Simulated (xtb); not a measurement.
# Energy and gradient calculation, with input and output: C3H5N2

C3H5N2, multiplicity 4, computed with GFN2-xTB (xtb 6.7.1).

The geometry is that of the parent species in another charge or spin state. The geometry comes from this level: GFN2-xTB.

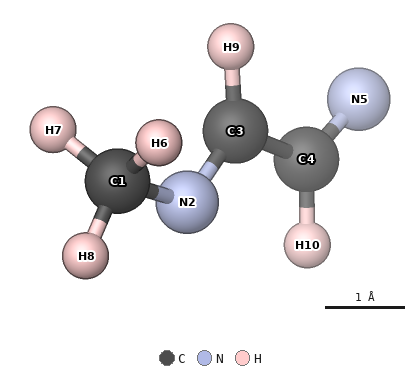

Figure 1. The input geometry (ball-and-stick view, seen at an oblique angle; atoms are numbered from 1 in the order of the input).

The input (coord)
```
$coord
     -2.103737608240     -2.371096060352      0.576423159795  c
      0.214389428839     -1.138125353078     -0.071620620123  n
      0.434788186754      1.218344227069     -0.115159910035  c
      2.905926348143      2.348324860550     -0.803795007110  c
      3.416265785360      4.598194990007     -0.922526499520  n
     -2.698604495011     -1.881656994074      2.492510963859  h
     -3.624740371428     -1.831617046294     -0.712275570894  h
     -1.798471250068     -4.402400466234      0.457294824898  h
     -1.054523869325      2.584521728867      0.316869276577  h
      4.308707844975      0.875547908062     -1.217701720186  h
$end
```

Command:
```bash
xtb coord -u 3 --json --grad -P 1 > xtb.out 2> xtb.err
```

Log
```
* xtb version 6.7.1
   ID    Z sym.   atoms
    1    6 c      1, 3, 4
    2    7 n      2, 5
    3    1 h      6-10

           -------------------------------------------------
          |                Calculation Setup                |
           -------------------------------------------------

          program call               : xtb coord -u 3 --json --grad -P 1
          coordinate file            : coord
          omp threads                :                     1

           -------------------------------------------------
          |                 G F N 2 - x T B                 |
           -------------------------------------------------

      * Hamiltonian:
        H0-scaling (s, p, d)           1.850000    2.230000    2.230000
        zeta-weighting                 0.500000
      * Dispersion:
        s8                             2.700000
        a1                             0.520000
        a2                             5.000000
        s9                             5.000000
      * Repulsion:
        kExp                           1.500000    1.000000
        rExp                           1.000000
      * Coulomb:
        alpha                          2.000000
        third order                    shell-resolved
        anisotropic                    true
        a3                             3.000000
        a5                             4.000000
        cn-shift                       1.200000
        cn-exp                         4.000000
        max-rad                        5.000000

          ...................................................
          :                      SETUP                      :
          :.................................................:
          :  # basis functions                  25          :
          :  # atomic orbitals                  25          :
          :  # shells                           15          :
          :  # electrons                        27          :
          :  max. iterations                   250          :
          :  Hamiltonian                  GFN2-xTB          :
          :  restarted?                      false          :
          :  GBSA solvation                  false          :
          :  PC potential                    false          :
          :  electronic temp.          300.0000000     K    :
          :  accuracy                    1.0000000          :
          :  -> integral cutoff          0.2500000E+02      :
          :  -> integral neglect         0.1000000E-07      :
          :  -> SCF convergence          0.1000000E-05 Eh   :
          :  -> wf. convergence          0.1000000E-03 e    :
          :  Broyden damping             0.4000000          :
          :  net charge                          0          :
          :  unpaired electrons                  3          :
          ...................................................

 iter      E             dE          RMSdq      gap      omega  full diag
   1    -14.6987092 -0.146987E+02  0.395E+00    2.69       0.0  T
   2    -14.5398541  0.158855E+00  0.440E+00    3.65       1.0  T
   3    -14.7028807 -0.163027E+00  0.269E+00    3.14       1.0  T
   4    -14.7745407 -0.716599E-01  0.125E+00    3.14       1.0  T
   5    -14.7770298 -0.248916E-02  0.300E-01    3.10       1.0  T
   6    -14.7766714  0.358405E-03  0.257E-01    3.15       1.0  T
   7    -14.7769836 -0.312178E-03  0.203E-01    3.13       1.0  T
   8    -14.7775979 -0.614324E-03  0.735E-02    3.14       1.0  T
   9    -14.7776516 -0.536359E-04  0.293E-02    3.14       1.1  T
  10    -14.7776614 -0.986397E-05  0.128E-02    3.14       2.5  T
  11    -14.7776641 -0.264680E-05  0.283E-03    3.14      11.2  T
  12    -14.7776642 -0.121403E-06  0.433E-04    3.14      73.0  T
  13    -14.7776642 -0.146968E-08  0.277E-04    3.14     114.2  T

   *** convergence criteria satisfied after 13 iterations ***

         #    Occupation            Energy/Eh            Energy/eV
      -------------------------------------------------------------
         1        2.0000           -0.6687200             -18.1968
       ...           ...                  ...                  ...
         9        2.0000           -0.4900385             -13.3346
        10        2.0000           -0.4757501             -12.9458
        11        2.0000           -0.4319966             -11.7552
        12        1.9943           -0.4201137             -11.4319
        13        1.0057           -0.4103160             -11.1653
        14        1.0000           -0.3504353              -9.5358
        15        1.0000           -0.2774137              -7.5488 (HOMO)
        16                         -0.1621631              -4.4127 (LUMO)
        17                          0.0589198               1.6033
        18                          0.1202415               3.2719
        19                          0.1355838               3.6894
        20                          0.1800461               4.8993
       ...                                ...                  ...
        25                          0.7283787              19.8202
      -------------------------------------------------------------
                  HL-Gap            0.1152506 Eh            3.1361 eV
             Fermi-level           -0.3175016 Eh           -8.6397 eV

 SCC (total)                   0 d,  0 h,  0 min,  0.004 sec
 SCC setup                      ...        0 min,  0.000 sec (  1.962%)
 Dispersion                     ...        0 min,  0.000 sec (  1.055%)
 classical contributions        ...        0 min,  0.000 sec (  0.352%)
 integral evaluation            ...        0 min,  0.001 sec ( 13.761%)
 iterations                     ...        0 min,  0.002 sec ( 53.474%)
 molecular gradient             ...        0 min,  0.001 sec ( 27.468%)
 printout                       ...        0 min,  0.000 sec (  1.712%)

         :::::::::::::::::::::::::::::::::::::::::::::::::::::
         ::                     SUMMARY                     ::
         :::::::::::::::::::::::::::::::::::::::::::::::::::::
         :: total energy             -14.557099379551 Eh    ::
         :: gradient norm              0.156683442464 Eh/a0 ::
         :: HOMO-LUMO gap              3.136129712241 eV    ::
         ::.................................................::
         :: SCC energy               -14.777665048744 Eh    ::
         :: -> isotropic ES            0.014623595886 Eh    ::
         :: -> anisotropic ES          0.002919979719 Eh    ::
         :: -> anisotropic XC          0.012547914355 Eh    ::
         :: -> dispersion             -0.004506837192 Eh    ::
         :: repulsion energy           0.220565669193 Eh    ::
         :: add. restraining           0.000000000000 Eh    ::
         :: total charge               0.000000000000 e     ::
         :::::::::::::::::::::::::::::::::::::::::::::::::::::

           -------------------------------------------------
          |                Property Printout                |
           -------------------------------------------------

    * Orbital Energies and Occupations

         #    Occupation            Energy/Eh            Energy/eV
      -------------------------------------------------------------
         1        2.0000           -0.6687200             -18.1968
       ...           ...                  ...                  ...
         3        2.0000           -0.6272029             -17.0671
         4        2.0000           -0.5797271             -15.7752
         5        2.0000           -0.5623413             -15.3021
         6        2.0000           -0.5359310             -14.5834
         7        2.0000           -0.5350473             -14.5594
         8        2.0000           -0.5183536             -14.1051
         9        2.0000           -0.4900385             -13.3346
        10        2.0000           -0.4757501             -12.9458
        11        2.0000           -0.4319966             -11.7552
        12        1.9943           -0.4201137             -11.4319
        13        1.0057           -0.4103160             -11.1653
        14        1.0000           -0.3504353              -9.5358
        15        1.0000           -0.2774137              -7.5488 (HOMO)
        16                         -0.1621631              -4.4127 (LUMO)
        17                          0.0589198               1.6033
        18                          0.1202415               3.2719
        19                          0.1355838               3.6894
        20                          0.1800461               4.8993
        21                          0.1828912               4.9767
        22                          0.2361987               6.4273
        23                          0.2911310               7.9221
        24                          0.5229307              14.2297
        25                          0.7283787              19.8202
      -------------------------------------------------------------
                  HL-Gap            0.1152506 Eh            3.1361 eV
             Fermi-level           -0.3175016 Eh           -8.6397 eV

     #   Z          covCN         q      C6AA      α(0)
     1   6 c        3.711    -0.034    21.321     6.599
     2   7 n        1.829    -0.141    24.839     7.385
     3   6 c        2.846     0.010    27.784     8.639
     4   6 c        2.822     0.060    26.643     8.458
     5   7 n        0.915    -0.258    26.671     7.467
     6   1 h        0.924     0.062     2.171     2.304
     7   1 h        0.924     0.063     2.169     2.303
     8   1 h        0.925     0.078     1.995     2.209
     9   1 h        0.924     0.081     1.966     2.192
    10   1 h        0.923     0.078     1.996     2.210

 Mol. C6AA /au·bohr⁶  :       1044.917530
 Mol. C8AA /au·bohr⁸  :      23510.159471
 Mol. α(0) /au        :         49.765691

Wiberg/Mayer (AO) data.
largest (>0.10) Wiberg bond orders for each atom

 ---------------------------------------------------------------------------
     #   Z sym  total        # sym  WBO       # sym  WBO       # sym  WBO
 ---------------------------------------------------------------------------
     1   6 c    3.974 --     2 n    1.054     8 h    0.960     6 h    0.952
                             7 h    0.951
     2   7 n    3.133 --     3 c    1.599     1 c    1.054     5 n    0.277
                             4 c    0.114
     3   6 c    3.846 --     2 n    1.599     4 c    1.121     9 h    0.866
                             5 n    0.206
     4   6 c    3.952 --     5 n    1.837     3 c    1.121    10 h    0.846
                             2 n    0.114
     5   7 n    2.509 --     4 c    1.837     2 n    0.277     3 c    0.206
                            10 h    0.106
     6   1 h    0.995 --     1 c    0.952
     7   1 h    0.995 --     1 c    0.951
     8   1 h    0.984 --     1 c    0.960
     9   1 h    0.982 --     3 c    0.866
    10   1 h    0.978 --     4 c    0.846     5 n    0.106
 ---------------------------------------------------------------------------

Topologies differ in total number of bonds
Writing topology from bond orders to xtbtopo.mol

molecular dipole:
                 x           y           z       tot (Debye)
 q only:       -0.945      -1.090       0.256
   full:       -1.146      -1.305       0.310       4.483
molecular quadrupole (traceless):
                xx          xy          yy          xz          yz          zz
 q only:        1.697      -3.517      -3.319      -0.068       0.943       1.623
  q+dip:        2.677      -6.474      -4.742      -0.268       1.761       2.065
   full:        2.935      -6.320      -5.617      -0.157       1.701       2.682

           -------------------------------------------------
          | TOTAL ENERGY              -14.557099379551 Eh   |
          | GRADIENT NORM               0.156683442464 Eh/α |
          | HOMO-LUMO GAP               3.136129712241 eV   |
           -------------------------------------------------

------------------------------------------------------------------------
------------------------------------------------------------------------
 total:
 *  cpu-time:     0 d,  0 h,  0 min,  0.011 sec
 * ratio c/w:     0.999 speedup
 SCF:
 *  cpu-time:     0 d,  0 h,  0 min,  0.004 sec
 * ratio c/w:     0.996 speedup
```

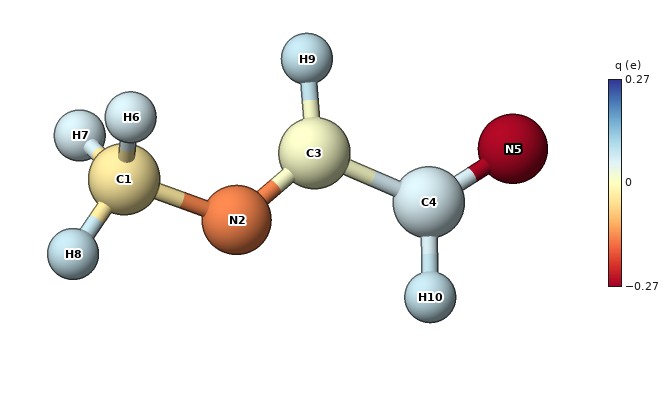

Figure 2. Mulliken charges, as the colour of each atom (ball-and-stick view, seen at a tilt; atoms are numbered from 1 in the order of the input). By element: C −0.03 to +0.06, N −0.26 to −0.14 and H +0.06 to +0.08 e.

Key numbers

```csv
quantity,value
outcome,converged
electrons treated,27
total energy,−14.557099 hartree
dispersion energy,−0.004507 hartree
basis functions,25
largest force,5.277 eV/Å
dipole moment,4.48 D
hardware,"1 thread of Intel Xeon (Sapphire Rapids), 16 GiB of memory available, shared host"
peak memory,0.07 GiB
```
